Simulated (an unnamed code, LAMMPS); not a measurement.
# Liquid (K,Cs)F at 1400 K (88 atoms): cost and accuracy of settings, part 3 of 3

Aim: see how far forces, energy, pressure and gap of liquid (K,Cs)F at 1400 K (88 atoms) move when the settings change, and what each change costs. A setting counts as converged where the r.m.s. difference of forces stays under 1 % of the r.m.s. force.

unnamed code; Kohn-Sham DFT, PBE, PAW (set soft_2), plane waves.

The cell: 15 K, 29 Cs and 44 F. The network of bonds at the start is that of the classical potential that made the cell. The ion parameters were fitted for water, not for melts. Only the Γ point is sampled, in a cell whose shortest periodic width is 15 Å. No spin–orbit coupling is included.

So far. Step 7 (Cutoff 350 eV): Forces differ from the reference by 1.8 meV/Å r.m.s., 0.47 % of their size, within a tolerance of 1 %; the energy by +57 meV/atom. Step 8 (Another setting: hamiltonian.dispersion = "d3bjatm"): Forces differ from the reference by 4.7 meV/Å r.m.s., 1.2 % of their size; the pressure by -0.37 GPa.

### Step 10. The reference in detail (continued)

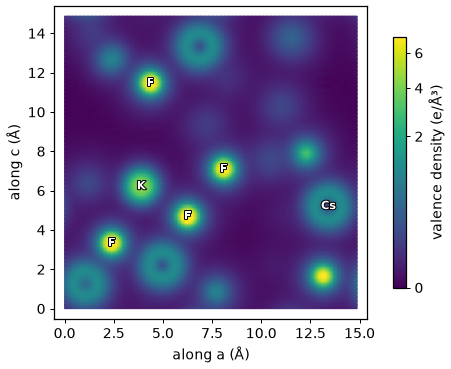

Valence density in the ac plane at fractional y = 0.152, with atoms of K and Cs and F within 0.2 Å of it. It is the smooth field of the valence electrons, not physical close to the nuclei. The map starts off the cell's origin, so that atoms lie inside it. The colour scale is stretched toward low values.

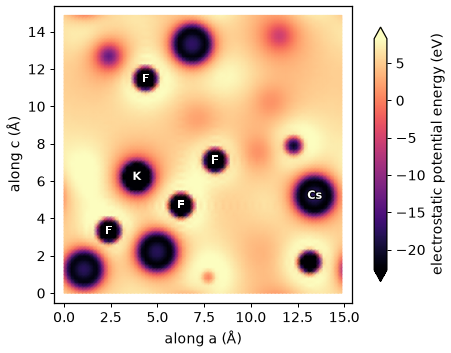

Electrostatic potential energy in the ac plane at fractional y = 0.152, with atoms of K and Cs and F within 0.2 Å of it. With pseudopotentials it is smooth inside the atoms' cores, unlike the true potential. The map starts off the cell's origin, so that atoms lie inside it.

Mean Löwdin charges: Cs +0.93, F -0.80, K +0.85 e (they miss 0.68 % of the electrons, so they add up to more than the cell's charge).

### Step 11. Distances and neighbours

Bonds and neighbours are counted at the geometry of the runs.

Density 2.66 g/cm³, 37.40 Å³ an atom.

g(r), total and by pair (bins of 0.2 Å):

```csv
r (Å),total,F-F,F-Cs,F-K,Cs-Cs,Cs-K,K-K
2.30,0.06,0.00,0.00,0.37,0.00,0.00,0.00
2.50,0.79,0.00,0.64,3.42,0.00,0.00,0.00
2.70,2.39,0.00,5.27,3.84,0.00,0.00,0.00
2.90,1.79,0.15,3.60,3.08,0.00,0.34,0.00
3.10,0.89,0.15,1.82,1.28,0.00,0.00,1.19
3.30,0.88,0.49,1.25,1.81,0.28,0.00,0.00
3.50,0.88,0.88,0.98,0.96,0.26,1.24,0.00
3.70,0.84,0.88,0.76,0.58,1.81,0.65,0.00
3.90,0.73,1.07,0.47,0.26,0.42,1.21,2.96
4.10,1.19,1.85,0.25,0.82,2.43,1.63,2.10
4.30,1.10,1.90,0.61,0.54,1.36,1.30,1.26
4.50,1.27,1.80,0.71,0.58,1.22,2.21,3.43
4.70,1.13,1.64,0.65,0.44,1.67,1.65,2.13
4.90,0.84,0.67,0.64,0.58,1.81,1.26,0.97
5.10,0.92,1.14,0.59,0.92,1.19,1.16,0.89
5.30,0.93,1.01,0.84,0.71,0.67,1.62,0.81
5.50,1.06,1.25,0.85,1.31,1.04,1.01,0.78
5.70,1.11,0.87,1.40,1.04,0.66,1.39,1.08
5.90,1.05,1.21,0.85,0.97,1.61,0.95,0.67
6.10,0.72,0.55,0.85,0.75,0.50,0.97,0.32
6.30,1.23,1.12,1.53,1.54,0.70,0.83,0.29
6.50,1.14,0.75,1.66,1.70,0.30,0.50,1.08
6.70,0.96,0.51,1.35,1.15,0.76,0.81,0.52
6.90,0.92,0.74,1.10,1.17,0.92,0.70,0.00
7.10,1.00,0.75,1.21,0.95,1.04,0.90,1.38
7.30,0.91,0.96,0.96,1.35,0.47,0.45,0.66
```

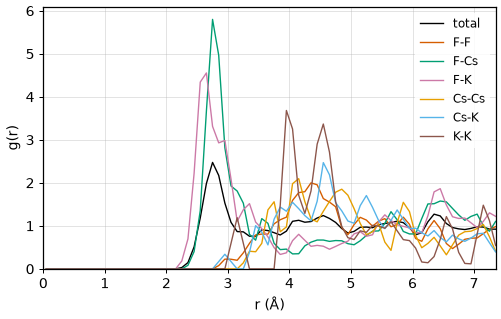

Pair distribution functions, lightly smoothed.

Local excerpt of 13 atoms (numbers count through the whole input) about Cs34, which bears the longest force; x, y, z are measured from there.

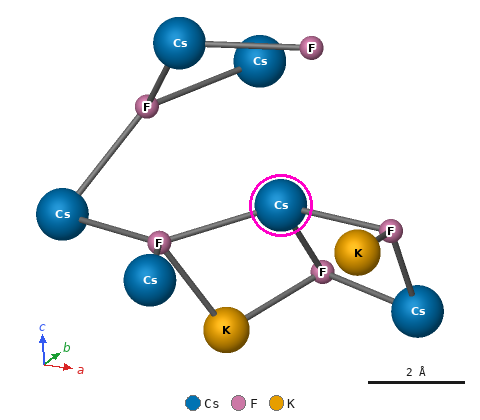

The atoms of the table, within 4.8 Å (arrows a, b, c point along x, y, z); some may hide others; the central atom is ringed.

```csv
atom,x,y,z,distance (Å),Löwdin charge (e),Fx,Fy,Fz (eV/Å)
Cs34,0.00,0.00,0.00,0.00,0.96,0.40,0.29,1.85
F79,0.02,1.69,-2.09,2.68,-0.80,-0.37,0.12,-0.05
F76,-1.94,-1.82,-0.46,2.70,-0.80,-0.04,-0.31,-0.47
F58,2.73,-0.26,-0.10,2.74,-0.79,-0.19,-0.63,0.16
K4,-1.07,-0.63,-2.72,2.99,0.81,-0.87,-0.13,-1.38
F83,0.73,0.28,3.53,3.61,-0.79,-0.42,-0.02,0.00
Cs33,2.62,0.96,-2.34,3.65,0.94,0.87,0.39,-0.46
F84,-3.27,0.34,1.63,3.67,-0.80,-0.24,0.59,-0.22
Cs37,-1.88,-0.69,3.61,4.13,0.92,1.11,-1.04,0.42
Cs42,-2.08,3.19,1.80,4.21,0.92,0.19,0.31,0.15
K6,3.30,-2.84,0.42,4.38,0.86,0.48,0.28,0.09
Cs27,-0.76,-4.49,-0.19,4.56,0.94,0.44,0.08,0.25
Cs31,-4.67,-0.96,-0.52,4.80,0.93,-0.11,0.02,0.07
```

### Step 12. Summary of results

```yaml
free_energy_per_atom: -2536.0933 eV/atom
pressure: -0.4525 GPa
r_m_s_force_component: 0.3924 eV/Å
spacing_of_highest_filled_and_lowest_empty_level: 3.108 eV
wall_time_of_the_6_dft_runs: 7 min
```

What this shows: No finished run tests a higher cutoff or a denser k-mesh on its own, so convergence there is open. Of the numerical variants, cutoff 350 eV (0.47 %) stays within 1 % of the reference. Among the changes of functional, dispersion, potentials or spin set against this reference that can be judged, functional LDA moves the forces most, by 117 meV/Å r.m.s. (30 %). Left aside here: hamiltonian.dispersion = "d3bjatm" (4.7 meV/Å).

Between filled and empty levels lie 3.11 eV (at Γ alone); a semilocal functional tends to put such gaps too low. In a disordered cell it changes from sample to sample and from frame to frame.

Caveats: The force components of 0.39 eV/Å r.m.s. reflect the temperature of the frame as well as the gap between the generating potential and DFT. The pressure of a single frame lacks the kinetic term.

Wall times in the study that this comes from, which may hold more runs than are used here (Cs29K15F44, 88 atoms), on shared hosts:

| program | run | level | k-mesh | cutoff | hardware | wall time |
| --- | --- | --- | --- | --- | --- | --- |
| unnamed code | SCF and DOS | PBE | 1×1×1 | 420 eV | 8 threads of Arm Neoverse N1 | 69 s |
| unnamed code | SCF and DOS | LDA | 1×1×1 | 420 eV | 8 threads of Arm Neoverse N1 | 76 s |
| unnamed code | SCF and DOS | RPBE | 1×1×1 | 420 eV | 8 threads of Arm Neoverse N1 | 80 s |
| unnamed code | SCF and DOS | revPBE | 1×1×1 | 420 eV | 8 threads of Arm Neoverse N1 | 79 s |
| unnamed code | SCF and DOS | PBE | 1×1×1 | 350 eV | 8 threads of Arm Neoverse N1 | 55 s |
| unnamed code | SCF and DOS | PBE+D3(BJ) | 1×1×1 | 420 eV | 8 threads of Arm Neoverse N1 | 62 s |

[Logs are printed without paths, hosts, clocks, repeated set-up lines and the standing remarks that a program may print on its own settings, such as how far it seeks lower states.]

[Hosts, paths, dates, database ids (printed as entryN), source tags and the programs' standing remarks are cut or masked in the printed files.]
